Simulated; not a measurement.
# CH9NOSi2: what the fields show

The calculation's input:

```
crystal:
  periodic: [false, false, false]
  atoms:
    - { symbol: "N", position_ang: [-1.7637, -1.441, 1.913] }
    - { symbol: Si, position_ang: [-0.4461, -1.5378, 0.9224] }
    - { symbol: O, position_ang: [-0.341, -0.0333, 0.2206] }
    - { symbol: C, position_ang: [0.8453, 0.2237, -0.6798] }
    - { symbol: Si, position_ang: [0.843, 1.9393, -1.4258] }
    - { symbol: H, position_ang: [-2.5839, -1.0865, 1.3074] }
    - { symbol: H, position_ang: [-1.6298, -0.6181, 2.5428] }
    - { symbol: H, position_ang: [0.7692, -1.7976, 1.7655] }
    - { symbol: H, position_ang: [-0.6867, -2.5366, -0.0716] }
    - { symbol: H, position_ang: [1.7274, 0.041, -0.1379] }
    - { symbol: H, position_ang: [0.6942, -0.4908, -1.4948] }
    - { symbol: H, position_ang: [-0.3722, 2.2505, -2.1691] }
    - { symbol: H, position_ang: [1.956, 2.0798, -2.343] }
    - { symbol: H, position_ang: [0.9754, 2.9784, -0.3207] }
basis:
  gaussian: { orbitals: "6-31G*" }
hamiltonian:
  xc: r2scan
  dispersion: d4
relax:
  f_tol: 0.015
  max_steps: 40
output:
  orbitals: {}
```

Command:

```sh
dft run input.yaml --threads 2 --pin off --max-ram 3072MiB --backend cpu --events-out ev --progress --plain --runs-dir out
```

The fields are those of the relaxed geometry.

The calculation used an electronic-structure code, RKS r2SCAN-D4/6-31G*.

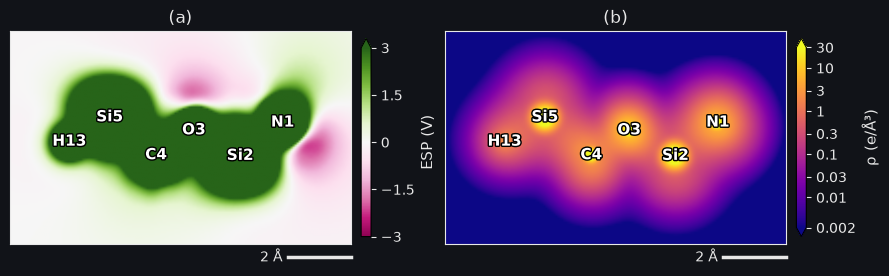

Figure 1. (a) electrostatic potential; (b) total electron density on the plane of atoms N1, Si2 and O3.

**Interpret the plot.**

Atoms in the plane: N, Si, O, C and H.
C–O (1.44 Å): the density is about 1.9 e/Å³ at the midpoint, with its minimum of 1.6 e/Å³ about 0.5 Å from C.
Si–O (1.67 Å): ρ at the midpoint is about 1.1 e/Å³.
Si–N (1.71 Å): ρ is about 1.1 e/Å³ halfway.
C–Si (1.90 Å): ρ at the midpoint is about 0.95 e/Å³.
Si–H (1.49 Å): ρ at the midpoint is about 0.76 e/Å³.
In this plane, outside the dense part of the molecule, the potential is most negative (−2.1 V) near N1.

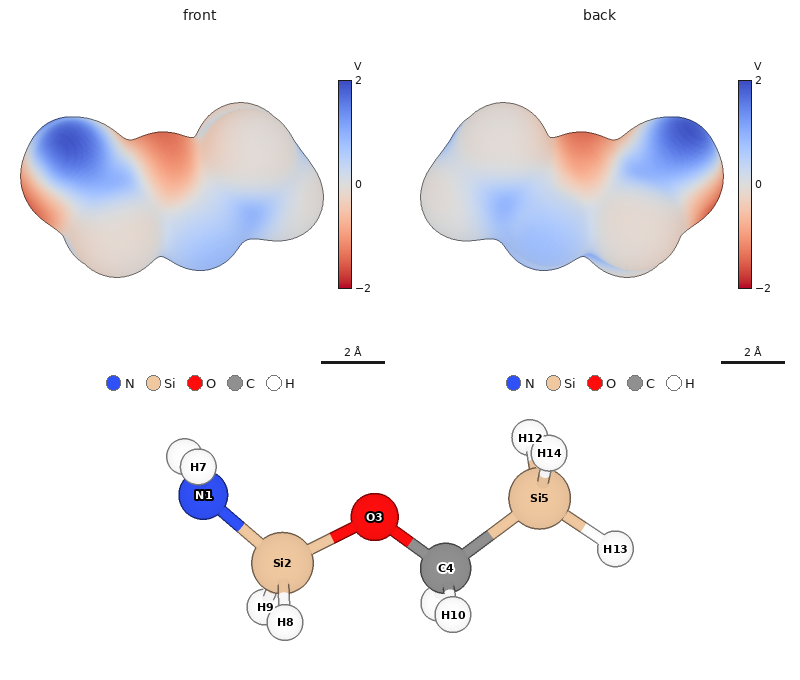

Figure 2. The molecular electrostatic potential painted on the density surface at 0.002 e/bohr³, seen from the front and from behind; the colour scale runs from red (negative) to blue (positive). The bare structure is drawn below in the same view.

**Describe the electrostatic potential map.**

The most negative region (about −1.4 V) lies over N1 and O3, the most positive (about +1.9 V) over H6 and H7.

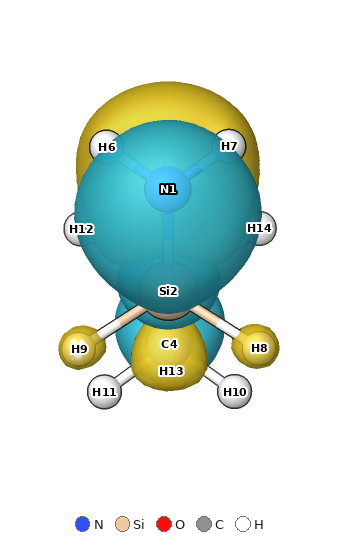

Figure 3. The HOMO at ±0.08 Å⁻³ᐟ² (yellow and cyan are the two phases), seen at an oblique angle.

**Describe this orbital and give its energy.**

It lies mainly on N1 (about 65 %) and O3 (about 5 %). Its energy is −6.40 eV.

The r2SCAN-D4/6-31G* relaxation behind this (14 atoms in its input) took 13 s on 2 threads of AMD EPYC 9R45 (Zen 5), with a peak memory of 0.2 GiB. The host was shared with other jobs. The program was a development build.
